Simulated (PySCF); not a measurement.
NMR shielding calculation of C$_{8}$H$_{18}$

- system: C$_{8}$H$_{18}$
- method: GIAO PBE0/pcSseg-1 NMR shielding, non-relativistic, gas phase (PySCF 2.14.0)

The geometry comes from this level: GFN2-xTB. Figures and captions count atoms from 1; the log counts them from 0 in places.

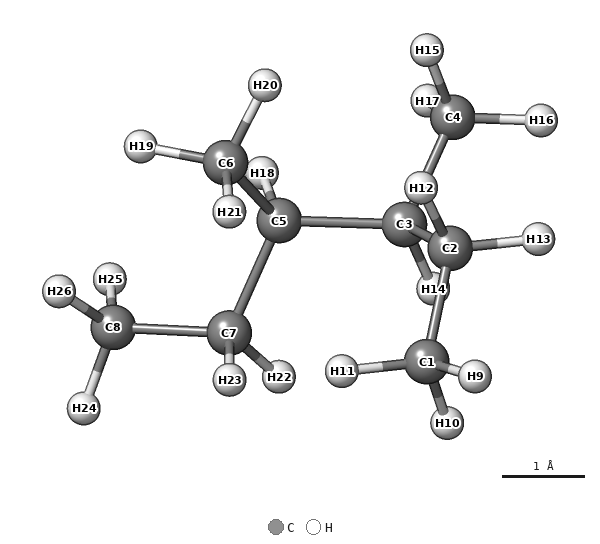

**Figure 1.** The input geometry (ball-and-stick view, seen at a tilt; atoms are numbered from 1 in the order of the input). Bond lengths as drawn: C–C 1.52 to 1.55 Å and C–H 1.09 to 1.10 Å.

## Input file
```
{"job": {"xc": "PBE0", "basis": "pcSseg-1", "kind": "nmr", "pop": false}, "charge": 0, "multiplicity": 1}
C     -1.872183    -1.351685    -1.031801
C     -1.839093     0.132002    -0.684238
C     -0.867498     0.520699     0.438672
C     -1.145586     1.972667     0.840165
C      0.639175     0.346598     0.129379
C      1.008969     0.784403    -1.286439
C      1.140206    -1.074518     0.423303
C      2.659670    -1.155712     0.531702
H     -2.715656    -1.558990    -1.687831
H     -1.983174    -1.953870    -0.132752
H     -0.967960    -1.663577    -1.545892
H     -1.619487     0.712262    -1.581225
H     -2.841068     0.420294    -0.354557
H     -1.098333    -0.108841     1.306667
H     -0.931941     2.648841     0.015383
H     -2.189505     2.099633     1.119108
H     -0.530804     2.262748     1.689491
H      1.168053     1.009696     0.825595
H      2.089102     0.848134    -1.391534
H      0.597383     1.766648    -1.505285
H      0.637792     0.078934    -2.025276
H      0.708674    -1.409980     1.369595
H      0.806375    -1.762593    -0.352784
H      2.961997    -2.159950     0.820890
H      3.029132    -0.458832     1.281438
H      3.134715    -0.922398    -0.417554
```

The first line tells a small driver script what to run in PySCF; the rest is the geometry in Å.

Command:
```bash
OMP_NUM_THREADS=1 python <driver script> task.json out
```

## The program's output
```
coarse grid: 19848 points
cycle   1  E = -315.1318616901  dE =  5.173e-01  |g| = 5.185e-01  |ddm| = 4.197e+00
cycle   2  E = -315.1150116409  dE =  1.685e-02  |g| = 5.897e-01  |ddm| = 1.035e+00
cycle   3  E = -315.2069686232  dE = -9.196e-02  |g| = 4.044e-02  |ddm| = 5.791e-01
cycle   4  E = -315.2072226354  dE = -2.540e-04  |g| = 2.325e-02  |ddm| = 6.532e-02
cycle   5  E = -315.2073490695  dE = -1.264e-04  |g| = 4.106e-03  |ddm| = 2.392e-02
cycle   6  E = -315.2073529032  dE = -3.834e-06  |g| = 7.203e-04  |ddm| = 4.220e-03
final grid: 186360 points
cycle   7  E = -315.2598930688  dE = -1.112e-04  |g| = 1.178e-02  |ddm| = 5.469e-02
cycle   8  E = -315.2598824163  dE =  1.065e-05  |g| = 1.343e-02  |ddm| = 2.224e-02
cycle   9  E = -315.2599292019  dE = -4.679e-05  |g| = 8.153e-04  |ddm| = 1.246e-02
cycle  10  E = -315.2599293368  dE = -1.349e-07  |g| = 3.306e-04  |ddm| = 1.307e-03
cycle  11  E = -315.2599293620  dE = -2.520e-08  |g| = 6.762e-05  |ddm| = 3.147e-04
cycle  12  E = -315.2599293631  dE = -1.043e-09  |g| = 1.411e-05  |ddm| = 7.498e-05
cycle  13  E = -315.2599293631  dE = -4.741e-11  |g| = 3.168e-06  |ddm| = 1.934e-05
```

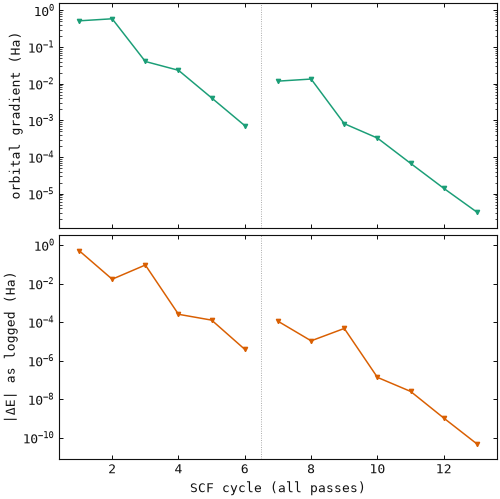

**Figure 2.** Convergence of the self-consistent field: orbital gradient and size of the energy change against the SCF cycle. The dotted line marks the change from a coarse to the final integration grid. The first 6 cycles use a coarse grid, the final grid takes over at cycle 7, and the field converges after 13 cycles in all.

```
converged SCF energy = -315.2599293631

GIAO shielding tensors (ppm)
atom      isotropic    diamagn.    paramagn.     s11        s22        s33       span
  0 C      169.649     247.910     -78.261    158.742    167.716    182.490     23.748
  1 C      156.572     248.464     -91.892    139.638    155.257    174.820     35.182
  2 C      140.781     246.815    -106.034    129.890    141.987    150.465     20.575
  3 C      160.563     247.939     -87.376    130.117    163.495    188.076     57.959
  4 C      141.742     249.506    -107.764    117.496    145.608    162.122     44.627
  5 C      174.180     249.593     -75.414    161.090    174.664    186.786     25.696
  6 C      149.528     248.575     -99.046    133.108    146.622    168.855     35.746
  7 C      170.615     246.096     -75.480    153.724    170.435    187.687     33.963
  8 H       30.579      28.475       2.105     25.532     27.559     38.646     13.114
  9 H       30.943      31.407      -0.464     27.095     29.395     36.337      9.242
 10 H       30.581      32.389      -1.808     25.555     31.494     34.695      9.140
 11 H       30.348      33.143      -2.795     27.487     29.973     33.582      6.095
 12 H       30.501      32.140      -1.639     24.277     30.742     36.484     12.206
 13 H       30.463      35.290      -4.827     27.578     29.747     34.064      6.486
 14 H       30.555      31.719      -1.164     26.609     29.638     35.418      8.810
 15 H       30.800      30.740       0.060     26.053     28.527     37.821     11.769
 16 H       30.788      31.529      -0.741     26.093     28.621     37.651     11.559
 17 H       30.697      36.552      -5.854     26.161     31.378     34.553      8.391
 18 H       30.512      31.954      -1.442     25.175     29.420     36.940     11.765
 19 H       30.721      32.632      -1.911     25.716     29.681     36.767     11.051
 20 H       31.280      33.010      -1.730     26.977     30.282     36.579      9.602
 21 H       30.325      33.889      -3.564     24.976     31.254     34.745      9.768
 22 H       30.234      33.974      -3.740     24.701     31.636     34.365      9.664
 23 H       30.543      28.039       2.504     25.652     27.679     38.299     12.647
 24 H       31.069      30.119       0.950     26.777     29.101     37.330     10.553
 25 H       30.520      30.182       0.338     25.367     30.221     35.973     10.607
```

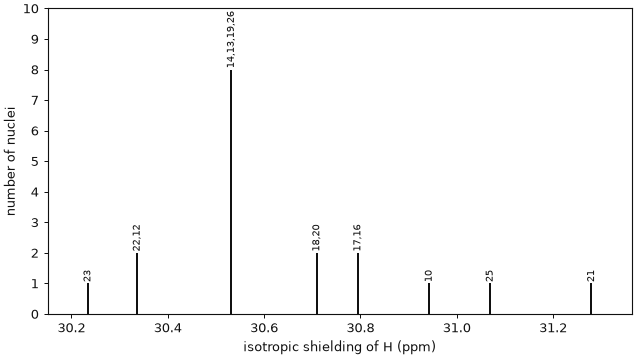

**Figure 3.** Isotropic shieldings of the hydrogen nuclei in this fixed geometry, labelled by atom number; shielding grows to the right, so chemical shift grows to the left. The least shielded is H23 (30.2 ppm), the most shielded H21 (31.3 ppm).

## Key numbers

```csv
quantity,value
outcome,converged
total energy,−315.259929 hartree
HOMO,−8.40 eV
LUMO,1.43 eV
dipole moment,0.05 D
"isotropic shielding, C",140.8 to 174.2 ppm
"isotropic shielding, H",30.2 to 31.3 ppm
hardware,"1 CPU thread, shared host"
wall time,37 s
peak memory,1.2 GiB
```

Hardware used: one thread of AMD EPYC 7B13. The machine was shared with other jobs.
